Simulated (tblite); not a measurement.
# Molecular dynamics, with input and output: C$_{4}$H$_{5}$F$_{4}$NO (part 1 of 2)

System: C$_{4}$H$_{5}$F$_{4}$NO.
Method: GFN2-xTB Langevin dynamics, gas phase (tblite 0.8.0).

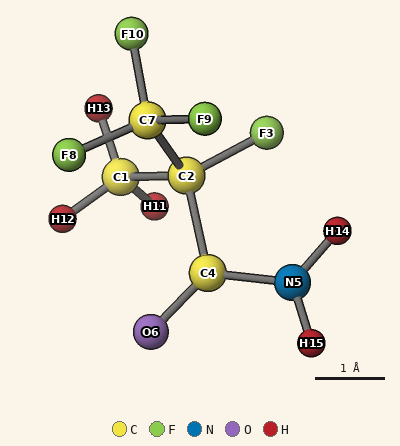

The input geometry (ball-and-stick view, seen at a tilt; atoms are numbered from 1 in the order of the input). Bond lengths as drawn: C–C 1.52 to 1.56 Å, C–F 1.33 to 1.39 Å, C–H 1.09 Å, C–N 1.34 Å, C–O 1.20 Å and H–N 1.01 Å.

### Input
```
{"job": {"kind": "md", "xc": "GFN2-xTB", "basis": "xTB", "temperature": 600, "steps": 2000, "every": 50}, "charge": 0, "multiplicity": 1}
C      0.363397    -1.700330    -0.227440
C      0.040604    -0.250807    -0.541242
F      0.410003     0.058042    -1.840419
C      0.743853     0.727528     0.442546
N      1.090241     1.894362    -0.116189
O      0.921477     0.425382     1.594522
C     -1.475305     0.006983    -0.460420
F     -1.958167    -0.260337     0.753058
F     -1.773968     1.286012    -0.732470
F     -2.161223    -0.741813    -1.329321
H      1.410148    -1.886448    -0.454372
H      0.192694    -1.874170     0.832001
H     -0.256811    -2.366856    -0.822204
H      0.913299     2.100006    -1.084926
H      1.535345     2.590434     0.459309
```

The first line tells a small driver script what to run in tblite; the rest is the geometry in Å.

Launched with:
```bash
OMP_NUM_THREADS=1 python <driver script> task.json out
```

### Log
```
t/fs     T/K      E/eV
    0.0   478.5  -1008.12323
   25.0   310.9  -1007.54028
   50.0   587.8  -1007.58610
   75.0   466.9  -1007.45626
  100.0   466.7  -1007.52928
  125.0   415.6  -1007.33715
  150.0   412.0  -1007.30962
  175.0   628.5  -1007.34088
  200.0   550.7  -1007.03622
  225.0   557.6  -1007.29054
  250.0   511.5  -1007.08108
  275.0   650.7  -1006.87158
  300.0   858.0  -1007.35441
  325.0   667.8  -1007.10623
  350.0   377.0  -1006.80109
  375.0   651.6  -1007.15278
  400.0   611.0  -1007.18688
  425.0   638.1  -1007.60653
  450.0   505.8  -1007.53099
  475.0   568.3  -1007.40777
  500.0   564.2  -1007.43676
  525.0   567.8  -1007.16508
  550.0   756.0  -1007.42281
  575.0   454.5  -1006.90315
  600.0   586.3  -1007.09165
  625.0   623.8  -1006.98969
  650.0   644.6  -1007.22007
  675.0   537.6  -1007.05448
  700.0   638.5  -1006.89650
  725.0   734.0  -1007.09971
  750.0  1050.0  -1007.30833
  775.0   517.2  -1007.05623
  800.0   487.9  -1007.30280
  825.0   431.3  -1007.14429
  850.0   542.0  -1007.09197
  875.0   417.1  -1006.98132
  900.0   583.9  -1007.29511
  925.0   482.6  -1007.18859
  950.0   603.7  -1007.14216
  975.0   656.5  -1007.31154
 1000.0   735.5  -1007.34685
```

### Trajectory as extended XYZ (Å, eV, eV/Å), 31 of the 41 frames kept, from step=0 to step=40
```
15
Properties=species:S:1:pos:R:3:forces:R:3 step=0 time_fs=0.0 energy=-1008.12323 temperature=478.5
C     0.3634   -1.7003   -0.2274   -0.0013  -0.0036   0.0007
C     0.0406   -0.2508   -0.5412    0.0006  -0.0015   0.0014
F     0.4100    0.0580   -1.8404   -0.0027  -0.0011  -0.0059
C     0.7439    0.7275    0.4425   -0.0014   0.0016   0.0081
N     1.0902    1.8944   -0.1162    0.0000  -0.0021  -0.0004
O     0.9215    0.4254    1.5945   -0.0005   0.0018  -0.0076
C    -1.4753    0.0070   -0.4604    0.0006   0.0000   0.0004
F    -1.9582   -0.2603    0.7531    0.0009   0.0027  -0.0047
F    -1.7740    1.2860   -0.7325    0.0031  -0.0040   0.0020
F    -2.1612   -0.7418   -1.3293    0.0001   0.0006   0.0008
H     1.4101   -1.8864   -0.4544    0.0006   0.0053   0.0008
H     0.1927   -1.8742    0.8320    0.0004   0.0001  -0.0005
H    -0.2568   -2.3669   -0.8222   -0.0009   0.0005   0.0009
H     0.9133    2.1000   -1.0849   -0.0007  -0.0001   0.0050
H     1.5353    2.5904    0.4593    0.0012  -0.0002  -0.0009
15
Properties=species:S:1:pos:R:3:forces:R:3 step=1 time_fs=25.0 energy=-1007.54028 temperature=310.9
C     0.2333   -1.6989   -0.2563    0.4006   0.9931  -1.1260
C     0.0422   -0.1762   -0.5585   -0.1349  -2.1262   0.5227
F     0.4405    0.2165   -1.8272   -0.1940  -0.4597   0.3539
C     0.7633    0.7119    0.5001    0.1501   1.5606  -2.6014
N     1.0470    1.9082   -0.0980    0.3930   0.3645   1.7862
O     1.0624    0.4093    1.6016   -0.0325  -0.5970   1.2987
C    -1.4547    0.0233   -0.4379   -1.2562  -1.9055  -1.5213
F    -1.9298   -0.3051    0.7642    0.1419   0.9318  -0.2763
F    -1.7749    1.1957   -0.9057   -0.7556   1.1632   0.5655
F    -2.2331   -0.8537   -1.2946    1.3507   0.9356   0.9811
H     1.2302   -1.9687   -0.5061    1.0643  -0.1265   0.0460
H     0.0643   -1.8176    0.7843   -0.1805  -0.2591   0.7760
H    -0.3737   -2.3581   -0.8656   -0.5039   0.2695   0.0465
H     0.9008    2.1012   -1.0718   -0.0739   0.0602   0.0592
H     1.4557    2.6370    0.5228   -0.3690  -0.8046  -0.9107
15
Properties=species:S:1:pos:R:3:forces:R:3 step=3 time_fs=75.0 energy=-1007.45626 temperature=466.9
C     0.3654   -1.5549   -0.3724    0.1817  -1.2659   1.1644
C    -0.1567   -0.1649   -0.5483   -0.1415   0.0084  -0.7080
F     0.2475    0.2264   -1.8180   -0.4928   0.3598  -0.3891
C     0.5663    0.7266    0.4119    2.4691  -1.4891   3.2526
N     0.8430    1.9395    0.0009   -1.8579   0.3665  -2.1070
O     1.1207    0.2224    1.3999   -1.1563   0.8313  -0.9202
C    -1.6858   -0.0782   -0.4661   -0.2638   2.2178   0.5910
F    -2.1361    0.0178    0.8293    0.4570  -0.6243  -1.1132
F    -2.1970    1.0794   -1.0380    0.7487  -0.5720   0.3477
F    -2.2534   -1.0347   -1.1159   -0.8057  -1.2217  -0.1385
H     1.4295   -1.4849   -0.0499   -0.8322  -0.2031  -0.0222
H    -0.2448   -2.0883    0.4098    0.7969   0.3521  -0.8183
H     0.3627   -2.0742   -1.3193   -0.3299  -0.2630  -0.1167
H     0.2550    2.2045   -0.7870    0.5101   0.6395   0.1288
H     1.3402    2.5981    0.5198    0.7166   0.8635   0.8488
15
Properties=species:S:1:pos:R:3:forces:R:3 step=4 time_fs=100.0 energy=-1007.52928 temperature=466.7
C     0.2721   -1.5687   -0.4205    0.2153  -0.4078  -1.5489
C    -0.1597   -0.1380   -0.5801   -0.8570   1.0188  -1.1522
F     0.1489    0.2964   -1.9217   -0.2831  -0.1860   1.3304
C     0.5952    0.7818    0.4553   -0.0940  -0.3726   0.2391
N     0.6892    2.1077    0.1288    0.6854  -1.1072   1.6952
O     1.0704    0.1892    1.4090   -0.1648   1.3798  -0.7808
C    -1.7671   -0.0817   -0.5089    1.7462   2.2767   0.9921
F    -2.1317    0.0607    0.7987    0.0235  -0.2539  -0.7000
F    -2.2501    1.0528   -1.1265    0.3725  -1.1014   0.3749
F    -2.3264   -1.1335   -0.9970   -0.6594  -0.6258  -0.4667
H     1.3222   -1.6211   -0.1124   -0.5651  -0.1354   0.3505
H    -0.4540   -2.1090    0.1733    0.4498  -0.1208   0.4119
H     0.2315   -1.9923   -1.4490   -0.0078  -0.0320   0.5591
H     0.0017    2.4627   -0.5106    0.2108   0.3722  -0.0571
H     1.2256    2.6939    0.8237   -1.0723  -0.7043  -1.2473
15
Properties=species:S:1:pos:R:3:forces:R:3 step=5 time_fs=125.0 energy=-1007.33715 temperature=415.6
C     0.1398   -1.6502   -0.4512   -0.7962   0.5137  -1.4008
C    -0.1964   -0.1757   -0.6466   -0.5238   1.2656   0.1390
F    -0.0070    0.4308   -1.9208    0.4585  -1.0225   0.8217
C     0.5286    0.7147    0.4105   -0.0136   1.2462   0.5347
N     0.5307    2.1175    0.3072   -1.3998  -3.4298  -1.7389
O     1.0140    0.2370    1.4193   -0.4193  -0.1555  -0.9203
C    -1.7363    0.0016   -0.4687    0.5985  -2.2178  -0.4733
F    -2.1598    0.0825    0.7583   -0.0641   0.6263   1.4471
F    -2.1645    0.9920   -1.1661   -0.8204   1.3954  -0.6582
F    -2.3829   -1.1291   -0.9098    0.1710   0.3695  -0.4060
H     1.1639   -1.7331   -0.2166    1.0300  -0.3319   0.2784
H    -0.4959   -2.0216    0.3313    0.0218  -0.1032   0.5199
H    -0.1226   -2.2232   -1.3518    0.2637   0.2398   0.1416
H     0.4481    2.6444   -0.5424   -0.0500  -0.0800  -0.0798
H     1.1165    2.3435    1.0301    1.5437   1.6844   1.7950
15
Properties=species:S:1:pos:R:3:forces:R:3 step=7 time_fs=175.0 energy=-1007.34088 temperature=628.5
C     0.2859   -1.6851   -0.7768   -0.3394  -0.1764   2.7419
C    -0.2415   -0.2916   -0.6031   -1.9042   0.8544   1.5086
F    -0.0230    0.3327   -1.7645    0.4993   1.2305  -1.7124
C     0.4654    0.5938    0.5340   -0.2471   0.3411  -0.7914
N     0.2024    1.9071    0.3471   -0.3617  -1.3668  -0.5487
O     1.1918    0.1749    1.3813    0.2293  -0.8601   0.4008
C    -1.8571   -0.1160   -0.4417    0.5437   0.8865   0.2232
F    -2.2128    0.0623    0.8283    0.1655  -0.7624   0.6419
F    -2.4327    0.9880   -1.0051    1.1701   0.0369  -0.4296
F    -2.5343   -1.0947   -0.9824   -0.1708  -1.1148   0.0224
H     1.2543   -1.5217   -1.2192    0.1060  -0.6441  -0.3051
H     0.3718   -2.1500    0.2448    0.3764   0.4552  -0.7791
H    -0.4388   -2.2975   -1.2546   -0.0855  -0.4216  -1.0758
H    -0.3194    2.0604   -0.4974    0.0623   0.9987   0.0115
H     0.8379    2.5411    0.7791   -0.0438   0.5429   0.0919
15
Properties=species:S:1:pos:R:3:forces:R:3 step=8 time_fs=200.0 energy=-1007.03622 temperature=550.7
C     0.2196   -1.7364   -0.8786   -1.1053   0.6171   2.9580
C    -0.3491   -0.3191   -0.6234    0.4369   1.1287  -1.6951
F     0.0364    0.4055   -1.9072   -1.1137  -0.7944   1.9464
C     0.4206    0.5518    0.4834   -0.8160  -0.8414  -0.7698
N     0.0905    1.8161    0.4068   -1.2755   1.8104  -0.6546
O     1.1832    0.1407    1.2943    0.7675  -1.4680   0.7048
C    -1.9530   -0.1530   -0.4591    2.4919   2.6246   0.7116
F    -2.2437   -0.1182    0.8543    0.0238   0.0303  -0.2311
F    -2.4141    1.1189   -0.9448    0.7019  -2.1827   0.4919
F    -2.5948   -1.1093   -0.9843   -1.2554  -1.1293  -1.1104
H     1.0469   -1.5143   -1.5026    0.7315  -0.5903  -0.4391
H     0.5125   -2.1844    0.1411   -0.0626   0.7619  -1.4794
H    -0.5384   -2.3912   -1.2701    0.0013  -0.1125  -0.5504
H    -0.5360    2.0986   -0.3777    0.7940   0.3166   1.2709
H     0.3736    2.3895    1.2196   -0.3202  -0.1710  -1.1538
15
Properties=species:S:1:pos:R:3:forces:R:3 step=9 time_fs=225.0 energy=-1007.29054 temperature=557.6
C     0.0388   -1.6748   -0.8757   -0.3816   0.4209   0.3980
C    -0.3491   -0.2129   -0.7177    1.5549  -0.4737  -1.2907
F    -0.0127    0.3859   -1.9798   -0.7911   0.0502   1.0411
C     0.3493    0.6264    0.4158   -0.6776  -1.3226  -1.5948
N    -0.0478    1.9220    0.3769    2.5501  -1.6241   2.4612
O     1.0754   -0.0383    1.1105    0.0889   1.5883   0.7468
C    -1.7914   -0.1728   -0.4739   -2.3119   1.3368   0.3586
F    -2.1651   -0.2887    0.8424    0.6447   0.3200  -0.8267
F    -2.2432    1.0045   -0.9428   -0.4466   0.9129   0.4852
F    -2.5792   -1.0151   -1.0994   -0.2502  -1.1999  -0.4739
H     0.8173   -1.7180   -1.6030    0.6221  -0.3348  -0.2086
H     0.3032   -2.0736    0.0800    0.5034  -0.2764   0.4524
H    -0.8404   -2.1939   -1.2228    0.0396  -0.4396  -0.3196
H    -0.5570    2.3482   -0.3388   -0.5518   0.4487  -0.9549
H     0.5620    2.4276    1.0169   -0.5931   0.5933  -0.2741
15
Properties=species:S:1:pos:R:3:forces:R:3 step=11 time_fs=275.0 energy=-1006.87158 temperature=650.7
C     0.0326   -1.7035   -0.7736   -0.6887   0.8589  -2.3361
C    -0.3992   -0.1355   -0.8728    2.7079  -3.6632   1.7508
F    -0.2850    0.4339   -2.0950    0.6615   0.1577  -0.3401
C     0.4569    0.4977    0.3365   -1.0775  -0.5750  -0.6113
N     0.1992    1.7846    0.2816   -0.8490   1.5693  -0.3328
O     1.0279   -0.1520    1.1495    0.4871  -0.2996   0.1824
C    -1.8121   -0.0676   -0.5445   -4.0355  -2.4453   0.1345
F    -2.2181   -0.5394    0.6707    0.9824   0.9003  -0.0713
F    -2.4112    1.0707   -0.7750    0.0195   1.4829   0.4254
F    -2.6232   -0.9118   -1.3358    1.1184   0.1529  -0.1519
H     1.1258   -1.8081   -0.9071   -0.6802   0.2405   0.3327
H    -0.3055   -2.1272    0.1901    0.1623   0.3179  -0.8904
H    -0.4411   -2.1699   -1.7115    0.4735   0.2141   1.6214
H    -0.4821    1.9535   -0.4428    0.1668   1.0344  -0.0010
H     0.1677    2.4291    1.0498    0.5513   0.0541   0.2876
15
Properties=species:S:1:pos:R:3:forces:R:3 step=12 time_fs=300.0 energy=-1007.35441 temperature=858.0
C     0.0975   -1.6377   -0.9444   -1.3144  -0.5872   0.0125
C    -0.4394   -0.1819   -0.8095   -0.1216  -1.5185   0.3744
F    -0.2376    0.3568   -2.0768   -0.2266   0.5447   0.6788
C     0.4470    0.4813    0.3145   -1.0855   0.8297  -1.8094
N     0.3772    1.8245    0.3051    0.7976   1.2031  -0.1469
O     1.0914   -0.2232    1.0095    0.7532  -0.5391   1.4549
C    -2.0233   -0.1435   -0.5197    2.1322  -0.0642  -0.4057
F    -2.2639   -0.6314    0.7393   -0.2290   0.6555  -1.6522
F    -2.4311    1.1429   -0.6418   -0.2908  -1.1108   0.3843
F    -2.6033   -0.9009   -1.4840   -0.2183   0.6472   1.2048
H     1.1577   -1.5942   -0.9558    0.9546   0.2307  -0.2802
H    -0.0962   -2.3358   -0.0602   -0.4723   1.0568  -1.4283
H    -0.2527   -1.9734   -1.9623    0.1710  -0.2311   1.3547
H     0.2441    2.3254   -0.5727   -0.4922  -0.4571   0.2198
H     1.0291    2.3746    0.8790   -0.3577  -0.6596   0.0388
15
Properties=species:S:1:pos:R:3:forces:R:3 step=13 time_fs=325.0 energy=-1007.10623 temperature=667.8
C     0.0750   -1.7245   -1.0040    1.4474  -0.2957   1.7405
C    -0.3703   -0.3204   -0.7928   -1.7354   2.2573  -1.3694
F    -0.1892    0.4413   -2.0022   -0.0239  -0.5330   0.6840
C     0.4246    0.4455    0.2872    1.0810  -1.8704   0.2321
N     0.4790    1.7685    0.2843    0.0994   3.0888   0.7331
O     1.1755   -0.2505    0.9664   -0.7057   1.0690  -0.2016
C    -1.9609   -0.1999   -0.6062    2.2794   1.6391   0.7479
F    -2.3629   -0.6404    0.5364   -0.1976  -1.4314   2.4792
F    -2.3981    1.0865   -0.5409    0.4613   0.2424  -0.8870
F    -2.6103   -0.8462   -1.4864   -1.1336  -0.9096  -2.2222
H     1.1778   -1.7789   -1.0466   -0.2927   0.4392  -0.6169
H    -0.0301   -2.2102   -0.0107   -0.8120  -0.2671  -0.7914
H    -0.3522   -2.1707   -1.8778   -0.3943  -0.3551   0.0183
H    -0.0889    2.6322    0.0440    0.1366  -2.3089  -0.3753
H     1.1921    2.1668    0.9162   -0.2100  -0.7645  -0.1713
15
Properties=species:S:1:pos:R:3:forces:R:3 step=15 time_fs=375.0 energy=-1007.15278 temperature=651.6
C    -0.0955   -1.7801   -1.0172    1.6500  -0.5531   0.1236
C    -0.3369   -0.3526   -0.6965   -1.8044   2.6301  -0.8448
F    -0.1249    0.4648   -1.8638    0.2205  -0.5671   0.4056
C     0.5267    0.3482    0.3929    2.0581  -3.0785  -0.8136
N     0.7459    1.6425    0.2845    1.8009   2.1318   0.3372
O     1.2766   -0.3819    1.0339   -1.1494   0.4397   0.4774
C    -1.8793   -0.1415   -0.5427   -0.0373  -1.0138  -0.5489
F    -2.3709   -0.8414    0.4839    0.0828   0.7329   0.7841
F    -2.3394    1.0988   -0.6201    0.4031   0.3901   1.0554
F    -2.4925   -0.7172   -1.5746   -0.2163  -0.5268  -1.0843
H     0.9890   -1.8855   -1.2414   -0.6137   0.1083  -0.5280
H    -0.1211   -2.3166   -0.0719   -0.7837  -0.3497  -0.0880
H    -0.7419   -2.1391   -1.8486    0.5935   0.1320   0.9038
H     0.6568    2.1468   -0.5971   -0.5263  -0.2367   0.4005
H     1.6577    1.8996    0.7787   -1.6777  -0.2393  -0.5802
15
Properties=species:S:1:pos:R:3:forces:R:3 step=16 time_fs=400.0 energy=-1007.18688 temperature=611.0
C    -0.0041   -1.7825   -1.0834   -1.9038   0.4271   1.6909
C    -0.3359   -0.2693   -0.7890    0.1907  -1.6045   1.5394
F    -0.0723    0.5007   -1.8644    0.1006   0.4598  -0.7309
C     0.7110    0.2177    0.3805   -1.5013  -3.1957   2.1968
N     0.9589    1.4846    0.4627   -1.9320   2.2881  -2.6834
O     1.1042   -0.5396    1.2653   -0.3848  -0.0287  -1.8700
C    -1.9344   -0.1584   -0.5938    0.8806  -1.5074  -0.0512
F    -2.4461   -0.8303    0.4596    0.6428  -0.5580  -0.4828
F    -2.3858    1.0395   -0.3837   -0.0439   1.6047  -0.4991
F    -2.5176   -0.6728   -1.7332    0.4301   0.5974   1.1262
H     1.0091   -1.8843   -1.2693    1.8518  -0.0112  -0.5661
H    -0.2069   -2.4526   -0.1933   -0.0374   1.0848  -0.7616
H    -0.5967   -2.1362   -1.9068   -0.1583  -0.0598  -0.3602
H     0.3416    2.1359   -0.0168    0.3812  -0.0227  -0.2071
H     1.5559    1.8887    1.0997    1.4837   0.5261   1.6592
15
Properties=species:S:1:pos:R:3:forces:R:3 step=17 time_fs=425.0 energy=-1007.60653 temperature=638.1
C     0.0355   -1.6968   -1.1075   -2.3696   0.1017  -1.2502
C    -0.3963   -0.2430   -0.7184    1.0122  -2.3968   0.7071
F    -0.1413    0.6126   -1.7360    0.4910   0.6045  -0.6938
C     0.5002    0.0866    0.5674   -0.7618   0.3478  -2.3696
N     0.8317    1.3562    0.4783    1.4696   2.3730   1.6098
O     0.9099   -0.7974    1.2346    0.2692  -0.6070   1.4448
C    -1.8949   -0.1600   -0.5486    0.2540   1.0764   0.8986
F    -2.3559   -0.9086    0.4321   -0.3044  -0.5837   0.3075
F    -2.2333    1.1160   -0.2120   -0.0154  -0.0291  -0.0589
F    -2.5375   -0.4270   -1.6565   -0.5345  -0.3792  -0.6446
H     1.0778   -1.8373   -1.1987    0.9387   0.1540   0.2460
H    -0.4189   -2.4527   -0.4531    0.3485   0.5079   0.1129
H    -0.4088   -1.8954   -2.1141    0.3108   0.1418   0.5032
H     0.5432    1.9576   -0.2746   -0.3062  -0.1544  -0.0712
H     1.4476    1.8758    1.1578   -0.8018  -1.1568  -0.7419
15
Properties=species:S:1:pos:R:3:forces:R:3 step=19 time_fs=475.0 energy=-1007.40777 temperature=568.3
C    -0.1289   -1.6277   -1.4543   -0.7816   0.5150   0.5633
C    -0.3326   -0.2458   -0.8837    0.3339   0.9619   1.0092
F    -0.0687    0.6829   -1.8783    0.1470   0.2220   0.4402
C     0.3687    0.1161    0.5342   -0.3686  -2.1532   0.8339
N     0.7332    1.3905    0.7424   -0.5835   1.7152  -0.3159
O     0.3986   -0.7754    1.4024    0.1511   2.2159  -2.2288
C    -1.7712   -0.0041   -0.4497   -2.3760   0.0787   0.8793
F    -2.2915   -0.8683    0.4738    0.7900  -0.2821  -0.9984
F    -1.9838    1.1607    0.2226    0.5325   0.2484  -0.8028
F    -2.6590   -0.0008   -1.4731    0.6090  -0.0367   0.3668
H     0.8968   -1.8412   -1.4696    1.3905  -0.5210   0.2897
H    -0.7009   -2.2909   -0.8302    0.0644  -0.5988   0.0590
H    -0.4526   -1.6604   -2.4754   -0.5332   0.0602  -0.4514
H     0.5219    2.2554    0.1239    0.3613  -2.2869   1.0059
H     0.7810    1.6282    1.7422    0.2629  -0.1385  -0.6498
15
Properties=species:S:1:pos:R:3:forces:R:3 step=20 time_fs=500.0 energy=-1007.43676 temperature=564.2
C    -0.2815   -1.5234   -1.4331   -0.9097  -1.9551  -0.6681
C    -0.4334   -0.1657   -0.8292    0.9793   1.0117  -1.0325
F    -0.0170    0.6859   -1.9135   -0.3545   0.0696   1.4053
C     0.2714    0.0763    0.5252    1.4793   2.7197  -0.2579
N     0.7238    1.3803    0.7629    0.1127  -1.8527   0.5416
O     0.2901   -0.7874    1.3273    0.1722  -1.5188   1.3136
C    -1.8440    0.1968   -0.4064   -0.0203  -1.9963  -1.4625
F    -2.2944   -0.7758    0.3872   -0.4240  -0.1814   0.3389
F    -1.8998    1.3036    0.2381   -0.6506   1.8646   0.6865
F    -2.6585    0.2095   -1.4684   -0.4568   0.4194  -0.0178
H     0.7482   -1.6470   -1.7653    0.0391  -0.1170   0.3549
H    -0.6043   -2.3673   -0.7555    0.5216   1.0427  -0.5576
H    -0.8900   -1.6259   -2.3900    0.4231   0.3739   1.2193
H     0.6694    1.9690   -0.0255    0.1694   0.9092  -0.5845
H     1.3087    1.6738    1.5855   -1.0807  -0.7895  -1.2791
```

Timing: the tblite run behind this (15 atoms in its input) needed 12 s of wall time on one thread of Intel Xeon Platinum 8488C, with a peak memory of 0.18 GiB. The host was shared with other jobs, which can slow a run.
